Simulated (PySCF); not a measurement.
**C$_{6}$H$_{11}$BF$_{2}$Si (SMILES CCC[SiH2]CC#CB(F)F): density, localisation and related maps**

| atom | x (Å) | y (Å) | z (Å) |
| --- | --- | --- | --- |
| C | -2.9068 | 1.4610 | 0.2832 |
| C | -2.2893 | 0.2236 | -0.3577 |
| C | -0.9479 | -0.1313 | 0.2798 |
| Si | -0.0988 | -1.6292 | -0.5169 |
| C | 1.5874 | -1.8972 | 0.3747 |
| C | 2.3774 | -0.7102 | 0.3127 |
| C | 3.0055 | 0.3217 | 0.2423 |
| B | 3.7955 | 1.5946 | 0.1684 |
| F | 4.6969 | 1.8325 | -0.7707 |
| F | 3.6448 | 2.5850 | 1.0343 |
| H | -3.0648 | 1.3000 | 1.3475 |
| H | -2.2497 | 2.3193 | 0.1617 |
| H | -3.8651 | 1.6948 | -0.1747 |
| H | -2.9757 | -0.6196 | -0.2551 |
| H | -2.1480 | 0.4016 | -1.4255 |
| H | -1.1044 | -0.3113 | 1.3462 |
| H | -0.2852 | 0.7352 | 0.2120 |
| H | 0.1543 | -1.4078 | -1.9439 |
| H | -0.8720 | -2.8648 | -0.3288 |
| H | 1.4143 | -2.1613 | 1.4187 |
| H | 2.1225 | -2.7195 | -0.0991 |

Geometry: GFN2-xTB.

Computed with PySCF, PBE0/pcSseg-1, SCF density, gas phase, non-relativistic.

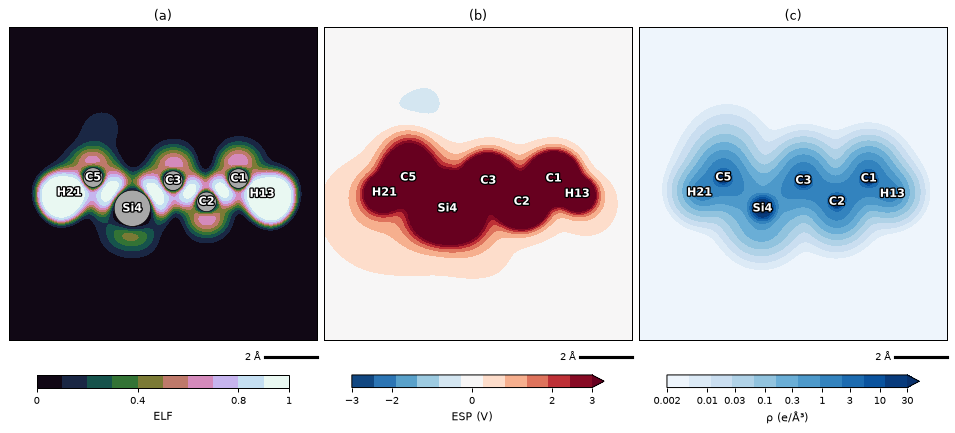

Figure 1. (a) electron localisation function; (b) molecular electrostatic potential; (c) electron density on the plane of atoms C3, Si4 and C5. Grey discs cover the atomic cores in the ELF map.

Interpret the plot.

Answer.
- The section cuts through C, Si and H sites.
- C–Si (1.90 Å): ρ is about 0.93 e/Å³ halfway; the ELF peaks at about 0.95 between the atoms, as expected for localised, covalent bonding.
- C–H (1.09 Å): ρ is about 2 e/Å³ halfway; the ELF climbs to about 1 towards the hydrogen, as it does in any bond to H; a covalent bond by its length.
- In this plane, outside the dense part of the molecule, the potential is most negative (−0.3 V) near C6, which lies off the plane.

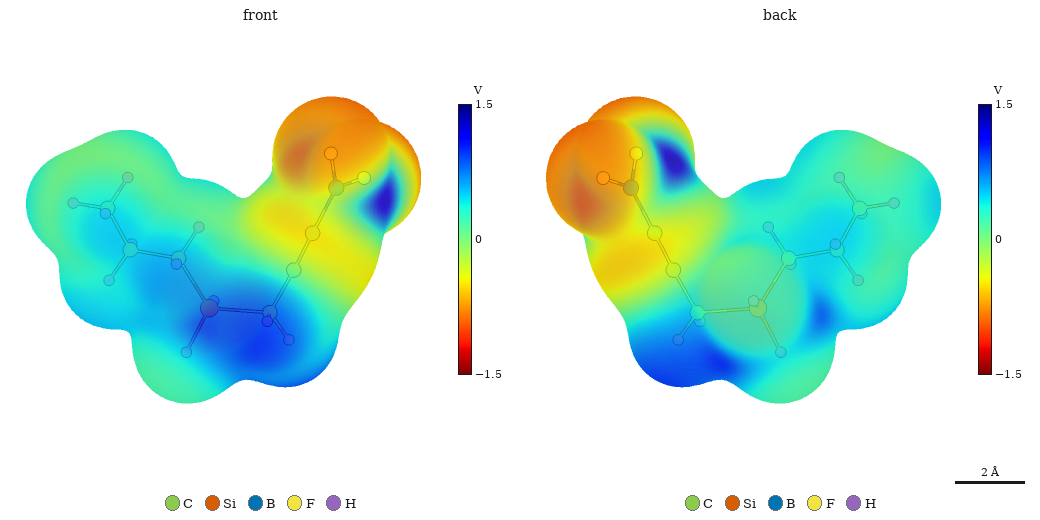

Figure 2. The electrostatic potential painted on the density surface at 0.001 e/bohr³, seen from the front and from behind; the colour scale runs from red (negative) to blue (positive).

Describe the electrostatic potential map.

Answer. The most negative region (about −0.9 V) lies over F9 and F10, the most positive (about +1.1 V) over B8.

The PBE0/pcSseg-1 NMR shielding run behind this (21 atoms in its input) took 1.9 min of wall time on one thread of Arm Neoverse N1, with a peak memory of 1.1 GiB. The host was shared with other jobs, which can slow a run.
